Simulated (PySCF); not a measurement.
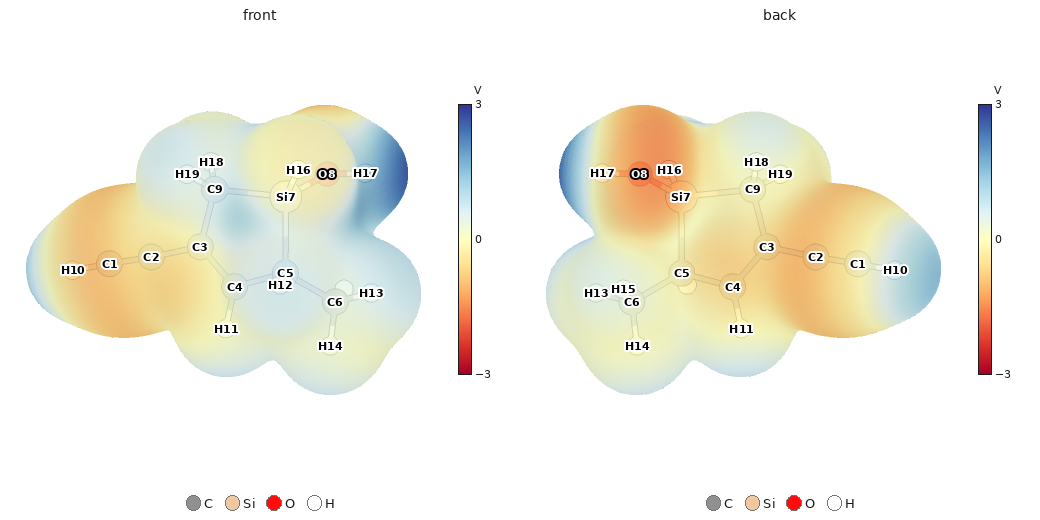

C₇H₁₀OSi. The molecular electrostatic potential painted on the density surface at 0.002 e/bohr³, seen from the front and from behind; red is negative and blue positive.

Geometry: PBE0-D3(BJ)/def2-SVP.

Computed with PBE0/pcSseg-1, SCF density, gas phase, non-relativistic in PySCF 2.14.0.

```xyz
19

C     3.7999   -0.4866   -0.9329
C     2.6754   -0.3257   -0.5029
C     1.3574   -0.1843    0.0232
C     0.5842    0.8973   -0.2261
C    -0.7956    0.9867    0.3668
C    -1.8596    1.4397   -0.6327
Si   -1.0096   -0.7673    1.0726
O    -1.9266   -1.7479    0.0788
C     0.7918   -1.2791    0.9082
H     4.7937   -0.6177   -1.3184
H     0.9567    1.7069   -0.8644
H    -0.7717    1.7074    1.2085
H    -2.8442    1.5494   -0.1507
H    -1.6056    2.4149   -1.0798
H    -1.9661    0.7142   -1.4539
H    -1.5685   -0.7874    2.4612
H    -2.8803   -1.6348    0.1112
H     0.9195   -2.2749    0.4541
H     1.3148   -1.3051    1.8797
```

> Describe the electrostatic potential map.

The most negative region (about −1.5 V) lies over O8, the most positive (about +2.5 V) over H17. O8 is a likely acceptor of a hydrogen bond.

Timing: the PBE0/pcSseg-1 NMR shielding run behind this (19 atoms in its input) took 84 s of wall time on one thread of Arm Neoverse N1, with a peak memory of 0.98 GiB. The host was shared, so the time is rough.
